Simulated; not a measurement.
**FGaH4Si (SMILES F[SiH2][GaH2]): density, localisation and related maps**

The calculation's input:

```
crystal:
  periodic: [false, false, false]
  atoms:
    - {symbol: F, position_ang: [-2.135294, -0.174658, 0.502957]}
    - {symbol: Si, position_ang: [-0.881884, -0.107762, -0.505821]}
    - {symbol: Ga, position_ang: [1.212100, 0.147135, 0.675569]}
    - {symbol: H, position_ang: [-0.903989, -1.358180, -1.316488]}
    - {symbol: H, position_ang: [-1.127619, 1.030594, -1.435869]}
    - {symbol: H, position_ang: [1.294698, 0.234087, 2.240422]}
    - {symbol: H, position_ang: [2.541999, 0.228784, -0.160770]}
basis:
  gaussian: {orbitals: def2-TZVPP}
hamiltonian: {xc: pbe0, dispersion: d4}
output: {orbitals: {seedname: orbitals}}
```

Command:

```sh
dft run in.yaml --threads 2 --pin off --events-out ev --progress --plain --max-ram 4352MiB
```

Geometry: PBE0-D4/def2-TZVP.

Computed with RKS PBE0-D4/def2-TZVPP.

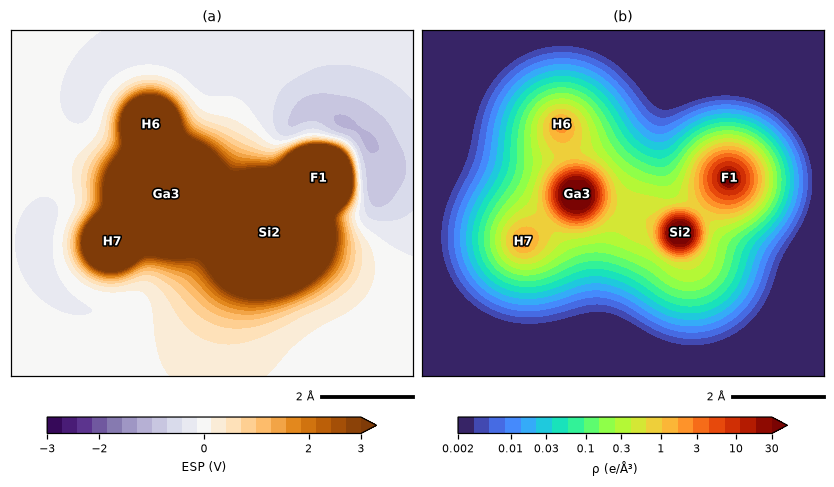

Figure 1. (a) electrostatic potential; (b) total electron density on the plane of atoms H6, Ga3 and H7.

What do the fields say about this system?

Atoms in the plane: F, Si, Ga and H. Si–F (1.61 Å): the density is about 1.1 e/Å³ at the midpoint. Ga–Si (2.42 Å): the density is about 0.56 e/Å³ at the midpoint. Ga–H (1.57 Å): ρ at the midpoint is about 0.99 e/Å³. In this plane, outside the dense part of the molecule, the potential is most negative (−1.1 V) near F1.

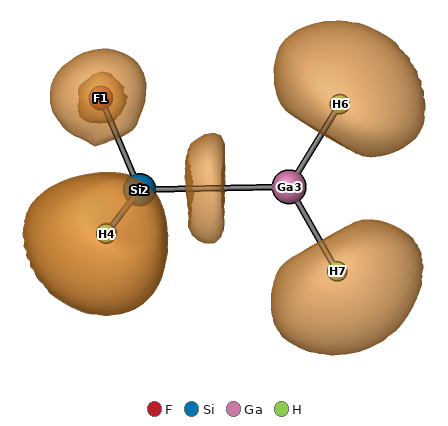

Figure 2. Isosurface of the electron localisation function at 0.75 (orange), seen across its widest extent. Core shells and regions of very low density are left out.

Where are the electrons localised?

The surface consists of one region between bonded Ga–Si atoms (shared pairs), four regions around hydrogen nuclei and one region wrapped around F (its valence shell). Profiles from the grid: Si–F (1.61 Å): the ELF peaks at about 0.85 in the valence shell of F, 0.6 Å from its nucleus, and is about 0.55 at the midpoint. Ga–Si (2.42 Å): the ELF peaks at about 0.95 between the atoms: a covalent bond.

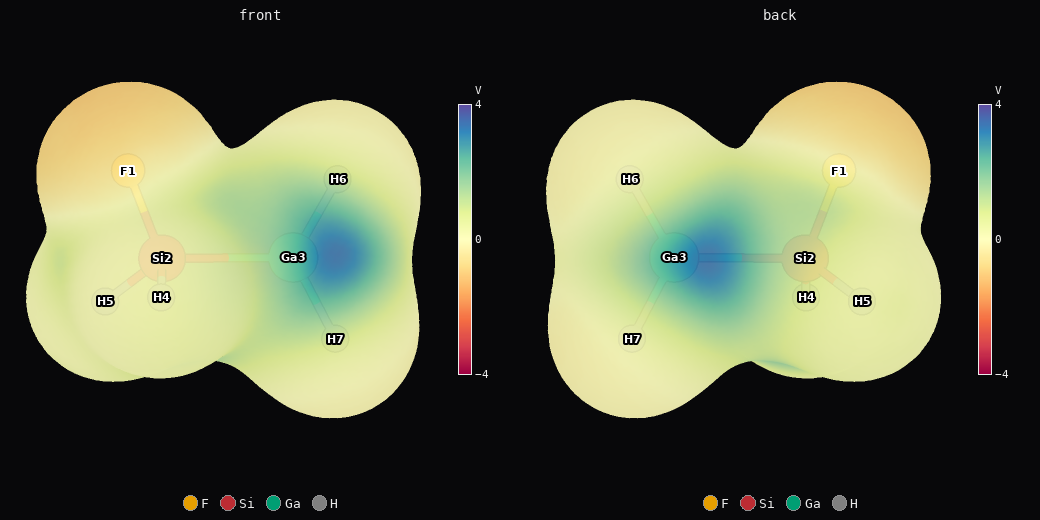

Figure 3. The molecular electrostatic potential painted on the density surface at 0.002 e/bohr³, seen from the front and from behind; red is negative and blue positive.

Which sites attract a positive test charge, and which a negative one?

A positive charge is drawn to the negative regions and a negative charge to the positive ones. The most negative region (about −1.0 V, or −23 kcal/mol for a unit charge) lies over F1, the most positive (about +3.3 V, or +76 kcal/mol for a unit charge) over Ga3.

The PBE0-D4/def2-TZVPP single point behind this (7 atoms in its input) took 1.4 s (wall time) on 2 threads of Intel Xeon 6975P-C. The host was shared with other jobs. The program was a development build.
